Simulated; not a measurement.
**Molecular dynamics of C5H8OS (part 1 of 3)**

The run: molecular dynamics of C5H8OS, SMILES CC1=COC(C)S1. Method and program: RHF/STO-3G.

One setting was made poor on purpose. It belongs to a series of runs on one base structure; here: dynamics from the start. Figures and captions count atoms from 1; the log counts them from 0 in places.

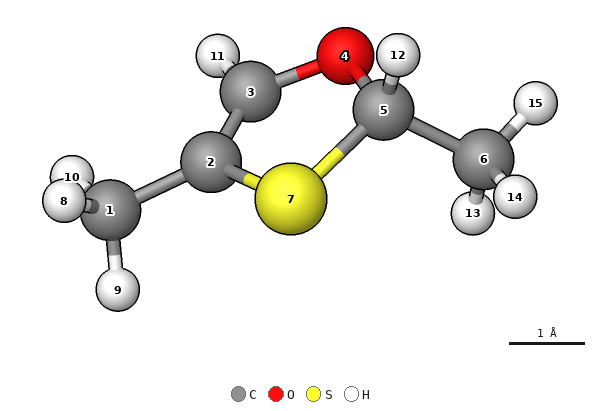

Figure 1. The input geometry (ball-and-stick view, seen at a tilt; atoms are numbered from 1 in the order of the input).

## The input
```yaml
crystal:
  periodic: [false, false, false]
  atoms:
    - { symbol: C, position_ang: [-0.522326, -2.603858, 0.175756] }
    - { symbol: C, position_ang: [-0.044156, -1.165533, 0.193593] }
    - { symbol: C, position_ang: [0.10482, -0.398451, 1.24847] }
    - { symbol: O, position_ang: [0.560715, 0.917047, 1.07301] }
    - { symbol: C, position_ang: [0.759316, 1.179008, -0.339871] }
    - { symbol: C, position_ang: [-0.109282, 2.393544, -0.757787] }
    - { symbol: S, position_ang: [0.384391, -0.323603, -1.303563] }
    - { symbol: H, position_ang: [0.225372, -3.257119, -0.269916] }
    - { symbol: H, position_ang: [-1.437574, -2.702862, -0.404917] }
    - { symbol: H, position_ang: [-0.719556, -2.949523, 1.186188] }
    - { symbol: H, position_ang: [-0.086327, -0.661738, 2.282569] }
    - { symbol: H, position_ang: [1.814475, 1.451908, -0.479071] }
    - { symbol: H, position_ang: [-1.164327, 2.174831, -0.623816] }
    - { symbol: H, position_ang: [0.066228, 2.638785, -1.801097] }
    - { symbol: H, position_ang: [0.146433, 3.256764, -0.150148] }
basis:
  gaussian: { orbitals: STO-3G }
hamiltonian:
  xc: hf
md:
  timestep: 2.0
  n_steps: 40
  ensemble: nve
  temperature: 1000.0
  initial_velocities: maxwell_boltzmann
  seed: 881831
scf:
  lower_state_search: "off"
```

Launched with:
```bash
dft run input.yaml --threads 1 --pin off --max-ram 2048MiB --backend cpu --events-out ev --progress --plain --runs-dir out
```

## The program's output
```
Engine: dft, aarch64-unknown-linux-gnu
Functional definition: HF
  exchange = exact_x
  correlation = 0
these checks for a lower state are left out or cut short: stability, starts, cluster_reference, orbital_swaps, neighbouring_geometries, increment
706 factors; integrals over basis functions are off by at most 1.4e-5 eV
mean field evaluation 1: about -17921.3190 eV, gradient 2.7e1 eV
mean field evaluation 2: about -17921.6197 eV, gradient 2.7e1 eV
mean field evaluation 4: about -17924.3850 eV, gradient 2.2e0 eV
mean field evaluation 8: about -17924.4081 eV, gradient 4.3e-2 eV
mean field -17924.40809071 eV, -658.7098477334 hartree, gradient 2.7e-6 eV, S^2 0.000000; 0 other end points of the search recorded, 0 dependent functions left out
the calculation of the forces begins
reference -17924.40809071 eV, -658.7098477334 hartree; 31, 31 occupied and 16, 16 virtual orbitals, 706 factors
md step     0: t =     0.00 fs  T =  1000.0 K  F+E_penalty+E_count = -17924.40809071 eV  E_kin = 1.680380 eV  conserved = -17922.72771072 eV  (20 SCF iters)
these checks for a lower state are left out or cut short: stability, starts, cluster_reference, orbital_swaps, neighbouring_geometries, increment
706 factors; integrals over basis functions are off by at most 1.8e-5 eV
mean field evaluation 16: about -17923.8820 eV, gradient 2.6e-1 eV
mean field -17923.88234455 eV, -658.6905269182 hartree, gradient 1.7e-6 eV, S^2 0.000000; 0 other end points of the search recorded, 0 dependent functions left out
[... from here on the field's lines of each further geometry are left out, up to the last ...]
md step     1: t =     2.00 fs  T =   769.5 K  F+E_penalty+E_count = -17923.88234455 eV  E_kin = 1.293071 eV  conserved = -17922.58927361 eV  (29 SCF iters)
md step     2: t =     4.00 fs  T =   565.3 K  F+E_penalty+E_count = -17923.59362286 eV  E_kin = 0.949880 eV  conserved = -17922.64374261 eV  (20 SCF iters)
md step     3: t =     6.00 fs  T =   370.0 K  F+E_penalty+E_count = -17923.15998069 eV  E_kin = 0.621683 eV  conserved = -17922.53829815 eV  (20 SCF iters)
md step     4: t =     8.00 fs  T =   508.6 K  F+E_penalty+E_count = -17923.55058181 eV  E_kin = 0.854714 eV  conserved = -17922.69586801 eV  (20 SCF iters)
md step     5: t =    10.00 fs  T =   551.4 K  F+E_penalty+E_count = -17923.54085898 eV  E_kin = 0.926641 eV  conserved = -17922.61421751 eV  (26 SCF iters)
md step     6: t =    12.00 fs  T =   615.2 K  F+E_penalty+E_count = -17923.70928468 eV  E_kin = 1.033829 eV  conserved = -17922.67545552 eV  (27 SCF iters)
md step     7: t =    14.00 fs  T =   531.1 K  F+E_penalty+E_count = -17923.48124446 eV  E_kin = 0.892498 eV  conserved = -17922.58874645 eV  (27 SCF iters)
md step     8: t =    16.00 fs  T =   543.0 K  F+E_penalty+E_count = -17923.61542492 eV  E_kin = 0.912525 eV  conserved = -17922.70290030 eV  (29 SCF iters)
md step     9: t =    18.00 fs  T =   425.6 K  F+E_penalty+E_count = -17923.32794864 eV  E_kin = 0.715164 eV  conserved = -17922.61278440 eV  (20 SCF iters)
md step    10: t =    20.00 fs  T =   417.5 K  F+E_penalty+E_count = -17923.38017186 eV  E_kin = 0.701636 eV  conserved = -17922.67853541 eV  (20 SCF iters)
md step    11: t =    22.00 fs  T =   340.4 K  F+E_penalty+E_count = -17923.17175433 eV  E_kin = 0.571952 eV  conserved = -17922.59980261 eV  (21 SCF iters)
md step    12: t =    24.00 fs  T =   430.1 K  F+E_penalty+E_count = -17923.42668285 eV  E_kin = 0.722767 eV  conserved = -17922.70391580 eV  (20 SCF iters)
md step    13: t =    26.00 fs  T =   435.5 K  F+E_penalty+E_count = -17923.35924815 eV  E_kin = 0.731824 eV  conserved = -17922.62742453 eV  (20 SCF iters)
md step    14: t =    28.00 fs  T =   509.9 K  F+E_penalty+E_count = -17923.54360042 eV  E_kin = 0.856893 eV  conserved = -17922.68670741 eV  (19 SCF iters)
md step    15: t =    30.00 fs  T =   456.5 K  F+E_penalty+E_count = -17923.39822637 eV  E_kin = 0.767110 eV  conserved = -17922.63111664 eV  (21 SCF iters)
md step    16: t =    32.00 fs  T =   436.3 K  F+E_penalty+E_count = -17923.42943208 eV  E_kin = 0.733215 eV  conserved = -17922.69621681 eV  (29 SCF iters)
md step    17: t =    34.00 fs  T =   364.8 K  F+E_penalty+E_count = -17923.23933609 eV  E_kin = 0.613046 eV  conserved = -17922.62629034 eV  (21 SCF iters)
md step    18: t =    36.00 fs  T =   405.6 K  F+E_penalty+E_count = -17923.35025366 eV  E_kin = 0.681560 eV  conserved = -17922.66869363 eV  (21 SCF iters)
md step    19: t =    38.00 fs  T =   430.9 K  F+E_penalty+E_count = -17923.36517130 eV  E_kin = 0.724039 eV  conserved = -17922.64113246 eV  (20 SCF iters)
md step    20: t =    40.00 fs  T =   525.4 K  F+E_penalty+E_count = -17923.58639880 eV  E_kin = 0.882795 eV  conserved = -17922.70360345 eV  (20 SCF iters)
md step    21: t =    42.00 fs  T =   526.8 K  F+E_penalty+E_count = -17923.51098611 eV  E_kin = 0.885294 eV  conserved = -17922.62569240 eV  (21 SCF iters)
md step    22: t =    44.00 fs  T =   573.6 K  F+E_penalty+E_count = -17923.66414223 eV  E_kin = 0.963945 eV  conserved = -17922.70019711 eV  (20 SCF iters)
md step    23: t =    46.00 fs  T =   479.7 K  F+E_penalty+E_count = -17923.44880166 eV  E_kin = 0.806111 eV  conserved = -17922.64269036 eV  (21 SCF iters)
md step    24: t =    48.00 fs  T =   448.6 K  F+E_penalty+E_count = -17923.45996443 eV  E_kin = 0.753884 eV  conserved = -17922.70608059 eV  (20 SCF iters)
md step    25: t =    50.00 fs  T =   369.3 K  F+E_penalty+E_count = -17923.23459921 eV  E_kin = 0.620538 eV  conserved = -17922.61406148 eV  (20 SCF iters)
md step    26: t =    52.00 fs  T =   476.0 K  F+E_penalty+E_count = -17923.51283948 eV  E_kin = 0.799807 eV  conserved = -17922.71303218 eV  (21 SCF iters)
md step    27: t =    54.00 fs  T =   466.9 K  F+E_penalty+E_count = -17923.44182158 eV  E_kin = 0.784508 eV  conserved = -17922.65731343 eV  (21 SCF iters)
md step    28: t =    56.00 fs  T =   504.4 K  F+E_penalty+E_count = -17923.56656820 eV  E_kin = 0.847611 eV  conserved = -17922.71895737 eV  (21 SCF iters)
md step    29: t =    58.00 fs  T =   427.5 K  F+E_penalty+E_count = -17923.35968158 eV  E_kin = 0.718290 eV  conserved = -17922.64139128 eV  (21 SCF iters)
md step    30: t =    60.00 fs  T =   488.5 K  F+E_penalty+E_count = -17923.54275819 eV  E_kin = 0.820859 eV  conserved = -17922.72189915 eV  (21 SCF iters)
md step    31: t =    62.00 fs  T =   512.5 K  F+E_penalty+E_count = -17923.54066919 eV  E_kin = 0.861245 eV  conserved = -17922.67942415 eV  (20 SCF iters)
md step    32: t =    64.00 fs  T =   556.5 K  F+E_penalty+E_count = -17923.65721557 eV  E_kin = 0.935148 eV  conserved = -17922.72206715 eV  (20 SCF iters)
md step    33: t =    66.00 fs  T =   500.4 K  F+E_penalty+E_count = -17923.52213397 eV  E_kin = 0.840916 eV  conserved = -17922.68121817 eV  (21 SCF iters)
md step    34: t =    68.00 fs  T =   491.2 K  F+E_penalty+E_count = -17923.54520930 eV  E_kin = 0.825422 eV  conserved = -17922.71978761 eV  (21 SCF iters)
md step    35: t =    70.00 fs  T =   443.7 K  F+E_penalty+E_count = -17923.43697311 eV  E_kin = 0.745623 eV  conserved = -17922.69135024 eV  (21 SCF iters)
md step    36: t =    72.00 fs  T =   417.5 K  F+E_penalty+E_count = -17923.41625158 eV  E_kin = 0.701640 eV  conserved = -17922.71461121 eV  (21 SCF iters)
md step    37: t =    74.00 fs  T =   358.8 K  F+E_penalty+E_count = -17923.29595780 eV  E_kin = 0.602888 eV  conserved = -17922.69306982 eV  (20 SCF iters)
md step    38: t =    76.00 fs  T =   365.7 K  F+E_penalty+E_count = -17923.31319617 eV  E_kin = 0.614432 eV  conserved = -17922.69876370 eV  (20 SCF iters)
the calculation of the forces begins
reference -17923.42999031 eV, -658.6739032067 hartree; 31, 31 occupied and 16, 16 virtual orbitals, 708 factors
md step    39: t =    78.00 fs  T =   432.7 K  F+E_penalty+E_count = -17923.42999031 eV  E_kin = 0.727164 eV  conserved = -17922.70282592 eV  (21 SCF iters)
these checks for a lower state are left out or cut short: stability, starts, cluster_reference, orbital_swaps, neighbouring_geometries, increment
708 factors; integrals over basis functions are off by at most 2.3e-5 eV
mean field -17923.53706116 eV, -658.6778379878 hartree, gradient 1.8e-6 eV, S^2 0.000000; 0 other end points of the search recorded, 0 dependent functions left out
the calculation of the forces begins
reference -17923.53706116 eV, -658.6778379878 hartree; 31, 31 occupied and 16, 16 virtual orbitals, 708 factors
md step    40: t =    80.00 fs  T =   488.7 K  F+E_penalty+E_count = -17923.53706116 eV  E_kin = 0.821256 eV  conserved = -17922.71580550 eV  (21 SCF iters)
```

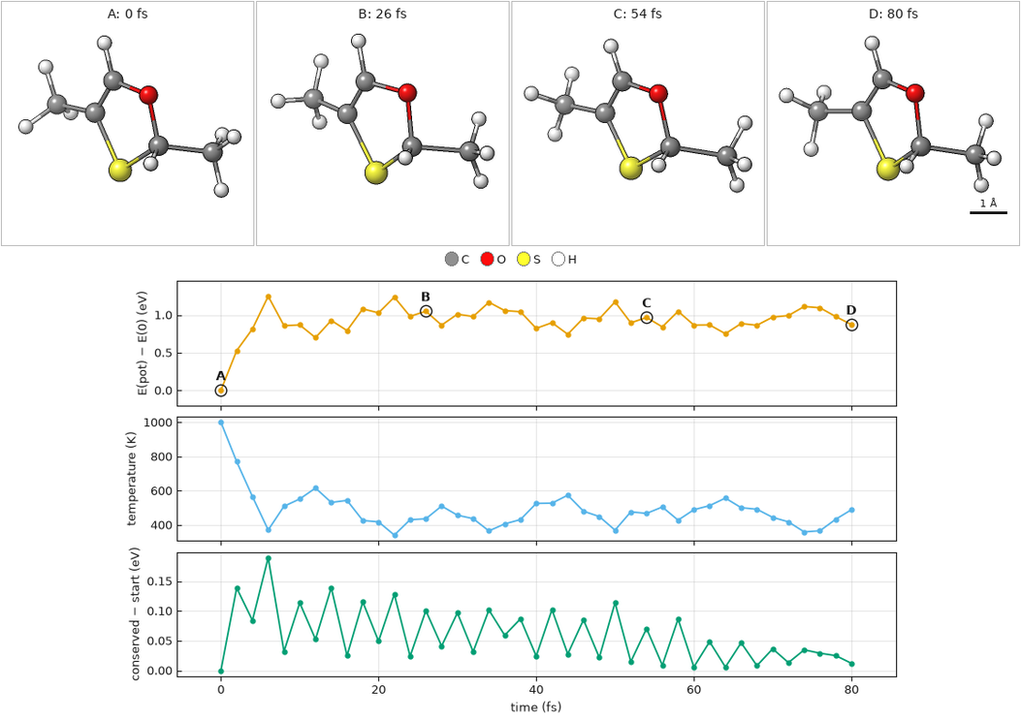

Figure 2. Frames of the molecular dynamics (ball-and-stick, seen at a tilt) above the curves, on which the letters mark them. The trajectory kept here has 41 frames over 80 fs. The temperature starts at 1000 K, ranges from 340 to 1000 K and averages 469 K over the second half. The potential energy ends 0.871 eV above its first value. The conserved quantity stays within 0.19 eV. After an unweighted best fit of the last frame on the first, the root-mean-square displacement is 0.61 Å, and H9 has moved furthest (1.22 Å).

```
Total energy: -17923.53706116 eV, -658.6778379878 hartree
Atom 0 at    -0.348720    -2.634308     0.070738 Å, force     0.675340    -0.540222     0.689345 eV/Å
Atom 1 at    -0.097410    -1.138793     0.246021 Å, force     0.039759     0.308903    -1.568620 eV/Å
Atom 2 at     0.021883    -0.332155     1.274900 Å, force     0.538939    -1.067800    -1.097911 eV/Å
Atom 3 at     0.574338     0.944100     1.124855 Å, force     0.533118     0.073511    -2.245635 eV/Å
Atom 4 at     0.848787     1.109180    -0.336012 Å, force    -2.144611     0.441210     0.169673 eV/Å
Atom 5 at    -0.015788     2.341311    -0.793400 Å, force     1.001588    -0.088075     1.488054 eV/Å
Atom 6 at     0.259435    -0.294838    -1.288824 Å, force    -0.113811    -1.162686     0.758271 eV/Å
Atom 7 at     0.363007    -3.210993     0.730980 Å, force    -1.358664     0.636900    -0.982835 eV/Å
Atom 8 at    -0.102690    -2.846880    -0.981669 Å, force    -0.222060    -0.375592     0.765842 eV/Å
Atom 9 at    -1.391008    -2.944835     0.249566 Å, force     0.644064     0.167520     0.131787 eV/Å
Atom 10 at    -0.148345    -0.633433     2.260913 Å, force    -0.281932    -0.278040     2.113154 eV/Å
Atom 11 at     1.906674     1.151405    -0.563550 Å, force     0.670754     1.057537     0.647992 eV/Å
Atom 12 at    -0.875153     2.319138    -0.095639 Å, force     0.564391     0.593051    -0.836859 eV/Å
Atom 13 at    -0.375697     2.243346    -1.819774 Å, force     0.347075     0.230552     0.262544 eV/Å
Atom 14 at     0.600029     3.237715    -0.642617 Å, force    -0.893951     0.003234    -0.294802 eV/Å
Dipole moment:    -0.026397    -0.154868    -0.085754 e Å
Checks for a lower state left out: stability, starts, cluster_reference, orbital_swaps, neighbouring_geometries, increment
```

## Trajectory as extended XYZ (Å, eV, eV/Å), 41 frames, from step=0 to step=40
```
15
Properties=species:S:1:pos:R:3:forces:R:3 step=0 time_fs=0.0 energy=-17924.40809 temperature=1000.0
C    -0.5223   -2.6039    0.1758   -0.0001  -0.0012  -0.0023
C    -0.0442   -1.1655    0.1936   -0.0042  -0.0032   0.0072
C     0.1048   -0.3985    1.2485    0.0026   0.0082  -0.0082
O     0.5607    0.9170    1.0730    0.0040   0.0073   0.0057
C     0.7593    1.1790   -0.3399   -0.0038  -0.0028  -0.0049
C    -0.1093    2.3935   -0.7578    0.0013   0.0005   0.0015
S     0.3844   -0.3236   -1.3036    0.0007   0.0013   0.0006
H     0.2254   -3.2571   -0.2699    0.0010  -0.0020   0.0000
H    -1.4376   -2.7029   -0.4049    0.0001  -0.0014  -0.0020
H    -0.7196   -2.9495    1.1862   -0.0017   0.0005   0.0009
H    -0.0863   -0.6617    2.2826   -0.0019  -0.0079   0.0054
H     1.8145    1.4519   -0.4791    0.0036   0.0013  -0.0037
H    -1.1643    2.1748   -0.6238   -0.0014  -0.0013  -0.0021
H     0.0662    2.6388   -1.8011    0.0008   0.0004   0.0000
H     0.1464    3.2568   -0.1501   -0.0010   0.0004   0.0018
15
Properties=species:S:1:pos:R:3:forces:R:3 step=1 time_fs=2.0 energy=-17923.88235 temperature=769.5
C    -0.5230   -2.5916    0.1741   -2.4383   0.1461   1.9305
C    -0.0245   -1.1717    0.1713   -0.2859   0.6967   1.5855
C     0.1109   -0.3967    1.2371   -0.3653  -1.4354   2.3794
O     0.5357    0.9213    1.0545    0.3802  -0.3430   0.6942
C     0.7728    1.1695   -0.3474   -1.9578   0.7983   1.1418
C    -0.1098    2.3922   -0.7208    0.8047   0.0402  -1.8376
S     0.3818   -0.3271   -1.3011    0.4968   0.4356  -1.0333
H     0.2536   -3.2466   -0.1391    0.4249  -1.0196  -1.0340
H    -1.4916   -2.6853   -0.3988    1.8346  -0.1924   0.4395
H    -0.7569   -2.8869    1.2308    0.2358   0.4381  -1.3622
H    -0.0525   -0.7004    2.3540    0.3320   0.8997  -3.1457
H     1.7689    1.5498   -0.4468    1.5318  -0.4078  -0.3570
H    -1.1694    2.1838   -0.5894    0.1285   0.2079   0.1302
H     0.1091    2.5079   -1.8001   -0.7020   0.6398   0.7746
H     0.2095    3.3076   -0.1863   -0.4201  -0.9043  -0.3059
15
Properties=species:S:1:pos:R:3:forces:R:3 step=2 time_fs=4.0 energy=-17923.59362 temperature=565.3
C    -0.5316   -2.5789    0.1786    0.3939  -0.8010   1.7568
C    -0.0057   -1.1756    0.1542   -0.5554   1.1117   2.7413
C     0.1159   -0.3996    1.2334    0.0913  -1.3341   0.1202
O     0.5116    0.9247    1.0377    0.6580  -0.7392   1.3608
C     0.7800    1.1625   -0.3512   -0.8380   2.1324   1.7542
C    -0.1077    2.3911   -0.6896    0.9305  -0.6864  -2.9953
S     0.3798   -0.3301   -1.2999    0.8014   0.7700  -1.7900
H     0.2982   -3.2750   -0.0479   -1.2487   0.0789  -0.8269
H    -1.4754   -2.6751   -0.3759    0.9722  -0.4531  -0.4412
H    -0.7851   -2.8075    1.2232    0.0003   0.1152  -0.4493
H    -0.0059   -0.7046    2.3050   -0.0763   0.5058  -1.5390
H     1.7819    1.6320   -0.4281    0.2313  -1.5587  -0.3358
H    -1.1696    2.2008   -0.5499    0.1829   0.2760   0.2200
H     0.1251    2.4015   -1.7695   -1.0850   1.3419   0.4063
H     0.2564    3.3238   -0.2342   -0.4584  -0.7595   0.0180
15
Properties=species:S:1:pos:R:3:forces:R:3 step=3 time_fs=6.0 energy=-17923.15998 temperature=370.0
C    -0.5389   -2.5688    0.1888    3.3381  -0.7607   1.1257
C     0.0113   -1.1759    0.1458   -0.7884   0.9287   2.8284
C     0.1211   -0.4067    1.2301    0.8791   0.4226  -5.3751
O     0.4891    0.9264    1.0241    0.8248  -0.9943   1.9635
C     0.7845    1.1624   -0.3494   -0.1321   2.3922   1.7750
C    -0.1026    2.3877   -0.6681    0.3612  -1.4592  -2.9084
S     0.3787   -0.3321   -1.3009    0.9339   1.0578  -2.0642
H     0.2949   -3.3005    0.0117   -1.6925   0.5856  -0.6463
H    -1.4220   -2.6823   -0.3699   -0.9770  -0.5928  -1.6526
H    -0.8134   -2.7237    1.1984   -0.5129  -0.4408   1.3801
H     0.0378   -0.6894    2.1970   -0.7390  -1.0798   3.9509
H     1.8038    1.6546   -0.4223   -0.5797  -2.0561  -0.2727
H    -1.1627    2.2283   -0.5020    0.1474   0.1562   0.3185
H     0.0995    2.3465   -1.7232   -0.9961   1.6061  -1.0419
H     0.2858    3.3110   -0.2815   -0.0668   0.2345   0.6190
15
Properties=species:S:1:pos:R:3:forces:R:3 step=4 time_fs=8.0 energy=-17923.55058 temperature=508.6
C    -0.5354   -2.5611    0.2026    0.0047   0.0202   1.0969
C     0.0257   -1.1732    0.1465   -0.9191  -0.1765   1.2307
C     0.1292   -0.4125    1.2095    0.6763   0.1851  -0.1123
O     0.4686    0.9256    1.0153    0.9300  -0.8752   2.3841
C     0.7885    1.1700   -0.3419   -1.0086   1.0040   0.9990
C    -0.0963    2.3797   -0.6560    0.2007  -0.5213  -2.8928
S     0.3788   -0.3329   -1.3043    0.9504   1.3219  -1.9900
H     0.2269   -3.3035    0.0465    0.1418  -0.5890  -0.5695
H    -1.4059   -2.7122   -0.4271    0.2399  -0.0420  -0.3890
H    -0.8613   -2.6567    1.2264   -0.3028  -0.6050   0.2522
H     0.0532   -0.7156    2.2403   -0.4457   0.0019   0.2966
H     1.8036    1.5984   -0.4270    0.2456  -1.2664  -0.2083
H    -1.1503    2.2618   -0.4420    0.0778  -0.0959   0.4245
H     0.0358    2.3529   -1.7169   -0.8086   1.3313  -1.1964
H     0.3127    3.3071   -0.3050    0.0174   0.3070   0.6744
15
Properties=species:S:1:pos:R:3:forces:R:3 step=5 time_fs=10.0 energy=-17923.54086 temperature=551.4
C    -0.5320   -2.5533    0.2200   -2.8482   0.0038   0.8777
C     0.0372   -1.1711    0.1512   -0.8916  -1.4472  -0.8248
C     0.1394   -0.4177    1.1886    0.4193   0.2213   4.9290
O     0.4504    0.9227    1.0123    0.9791  -0.4225   2.5104
C     0.7894    1.1808   -0.3311   -1.8637  -0.9060  -0.1824
C    -0.0894    2.3699   -0.6531    0.0605   1.7999  -3.6635
S     0.3800   -0.3320   -1.3102    0.7893   1.3921  -1.6188
H     0.1642   -3.3291    0.0595    1.3360  -1.1244  -0.1801
H    -1.3807   -2.7436   -0.4993    1.2147   0.6806   1.1016
H    -0.9208   -2.6130    1.2641    0.2252  -0.7193  -1.3625
H     0.0515   -0.7417    2.2950   -0.1588   0.9068  -2.7561
H     1.8127    1.4938   -0.4396    1.1705  -0.1672  -0.0827
H    -1.1348    2.2916   -0.3657    0.3026  -0.3473   0.3740
H    -0.0588    2.4104   -1.7564   -0.4591   0.6553   0.6155
H     0.3402    3.3150   -0.3027   -0.2757  -0.5259   0.2627
```

The run behind this (15 atoms in its input) took 61 s (wall time) on one thread of Arm Neoverse V1, with a peak memory of 0.1 GiB. The host was shared, so the time is rough. The program was a development build.
